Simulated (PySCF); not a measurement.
NMR shielding calculation, with input and output: C3H2F2O3

System: C3H2F2O3.
Method: GIAO WP04/pcSseg-1 NMR shielding, non-relativistic, IEF-PCM chloroform (PySCF 2.14.0).

The geometry comes from this level: PBE0-D3(BJ)/def2-SVP. Figures and captions count atoms from 1; the log counts them from 0 in places.

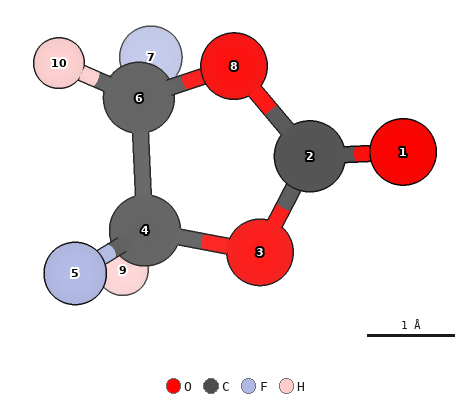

The structure (ball-and-stick view, seen at a tilt; atoms are numbered from 1 in the order of the input).

## Summary

```json
{"quantity": "outcome", "value": "converged"}
{"quantity": "total energy", "value": "−551.101808 hartree"}
{"quantity": "HOMO", "value": "−10.85 eV"}
{"quantity": "LUMO", "value": "−2.53 eV"}
{"quantity": "dipole moment", "value": "4.37 D"}
{"quantity": "isotropic shielding, O", "value": "18.0 to 118.0 ppm"}
{"quantity": "isotropic shielding, C", "value": "14.7 to 60.7 ppm"}
{"quantity": "isotropic shielding, F", "value": "326.9 ppm"}
{"quantity": "isotropic shielding, H", "value": "25.4 ppm"}
{"quantity": "hardware", "value": "1 CPU thread, shared host"}
{"quantity": "wall time", "value": "25 s"}
{"quantity": "peak memory", "value": "0.82 GiB"}
```

## The input
```
{"job": {"xc": "WP04", "basis": "pcSseg-1", "solvent": "chloroform", "kind": "nmr", "pop": true}, "charge": 0, "multiplicity": 1}
O      2.654046    -0.438340     0.071679
C      1.493257    -0.246408     0.039085
O      0.575702    -1.040844    -0.576728
C     -0.706307    -0.613871    -0.274300
F     -1.229544    -1.378966     0.709921
C     -0.484818     0.812238     0.236114
F     -0.680440     1.698266    -0.766308
O      0.848217     0.806458     0.611169
H     -1.343360    -0.669741    -1.168204
H     -1.117870     1.075859     1.095045
```

The first line tells a small driver script what to run in PySCF; the rest is the geometry in Å.

Launched with:
```bash
OMP_NUM_THREADS=1 python <driver script> task.json out
```

## Log
```
coarse grid: 9928 points
cycle   1  E = -550.5231166916  dE =  1.815e+00  |g| = 1.709e+00  |ddm| = 2.954e+00
cycle   2  E = -549.3670941510  dE =  1.156e+00  |g| = 3.062e+00  |ddm| = 2.407e+00
cycle   3  E = -550.9253559730  dE = -1.558e+00  |g| = 5.073e-01  |ddm| = 1.831e+00
cycle   4  E = -550.9670220637  dE = -4.167e-02  |g| = 1.983e-01  |ddm| = 3.681e-01
cycle   5  E = -550.9732804925  dE = -6.258e-03  |g| = 3.573e-02  |ddm| = 1.074e-01
cycle   6  E = -550.9735467194  dE = -2.662e-04  |g| = 6.863e-03  |ddm| = 2.801e-02
cycle   7  E = -550.9735539779  dE = -7.259e-06  |g| = 2.432e-03  |ddm| = 4.128e-03
final grid: 101200 points
cycle   8  E = -551.1017822722  dE = -5.486e-05  |g| = 1.232e-02  |ddm| = 2.469e-02
cycle   9  E = -551.1017348917  dE =  4.738e-05  |g| = 2.091e-02  |ddm| = 1.704e-02
cycle  10  E = -551.1018065188  dE = -7.163e-05  |g| = 2.476e-03  |ddm| = 1.092e-02
cycle  11  E = -551.1018075799  dE = -1.061e-06  |g| = 4.600e-04  |ddm| = 1.453e-03
cycle  12  E = -551.1018076109  dE = -3.103e-08  |g| = 1.607e-04  |ddm| = 3.104e-04
cycle  13  E = -551.1018076160  dE = -5.102e-09  |g| = 1.622e-05  |ddm| = 1.175e-04
cycle  14  E = -551.1018076161  dE = -4.570e-11  |g| = 4.353e-06  |ddm| = 1.144e-05
```

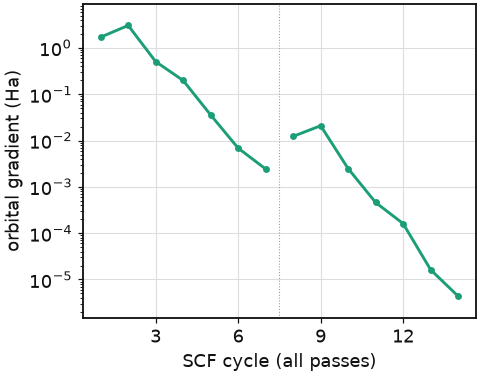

Convergence of the self-consistent field: orbital gradient against the SCF cycle. The dotted line marks the change from a coarse to the final integration grid. The first 7 cycles use a coarse grid, the final grid takes over at cycle 8, and the field converges after 14 cycles in all.

```
converged SCF energy = -551.1018076161

GIAO shielding tensors (ppm)
atom      isotropic    diamagn.    paramagn.     s11        s22        s33       span
  0 O       18.007     398.713    -380.705   -141.456    -88.593    284.071    425.527
  1 C       14.696     250.256    -235.560    -80.195     10.189    114.093    194.289
  2 O      117.982     399.991    -282.009     10.420    149.372    194.153    183.733
  3 C       60.671     245.294    -184.623     41.506     60.499     80.008     38.502
  4 F      326.874     475.286    -148.411    234.064    352.020    394.539    160.475
  5 C       60.606     245.280    -184.674     41.451     60.415     79.953     38.502
  6 F      326.893     475.250    -148.357    234.148    352.046    394.484    160.336
  7 O      117.989     399.987    -281.998     10.440    149.260    194.267    183.827
  8 H       25.389      27.494      -2.105     22.708     24.865     28.593      5.885
  9 H       25.390      27.504      -2.114     22.711     24.876     28.584      5.873
```

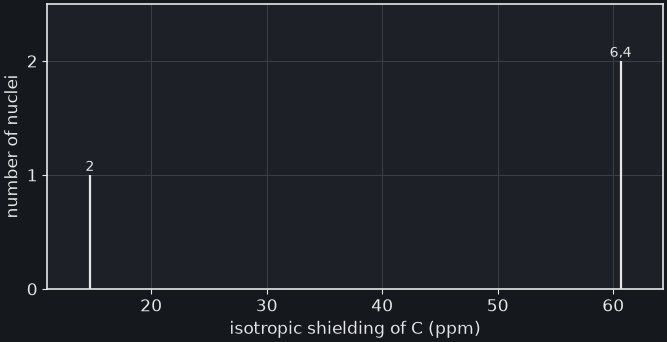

Isotropic shieldings of the carbon nuclei in this fixed geometry, labelled by atom number; shielding grows to the right, so chemical shift grows to the left. The least shielded is C2 (14.7 ppm), the most shielded C4 (60.7 ppm).

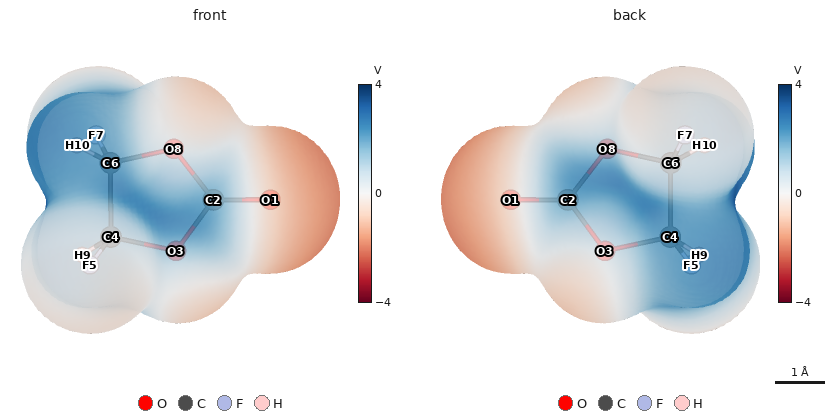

The electrostatic potential painted on the density surface at 0.004 e/bohr³, seen face on and from behind; the colour scale runs from red (negative) to blue (positive). Its dipole moment is 4.37 D.

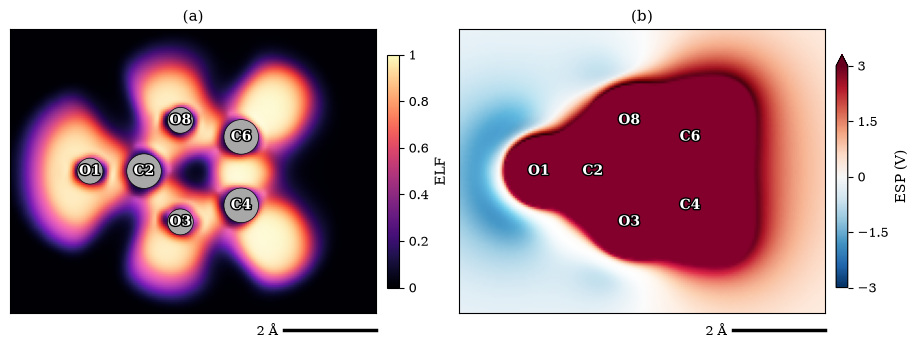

(a) electron localisation function; (b) molecular electrostatic potential on the plane of atoms O1, C2 and O3. Grey discs, where drawn, cover atomic cores. Atoms in the plane: O and C. C–O (1.18 Å): the ELF peaks at about 0.90 between the atoms; a multiple bond by its length, whose ELF region spreads away from the axis. C–C (1.53 Å): the ELF peaks at about 1 between the atoms, which marks a covalent bond. C–O (1.36 Å): the ELF peaks at about 0.90 between the atoms (a polar covalent bond).

Hardware used: one thread of Intel Xeon at 2.7 GHz. The machine was shared with other jobs.
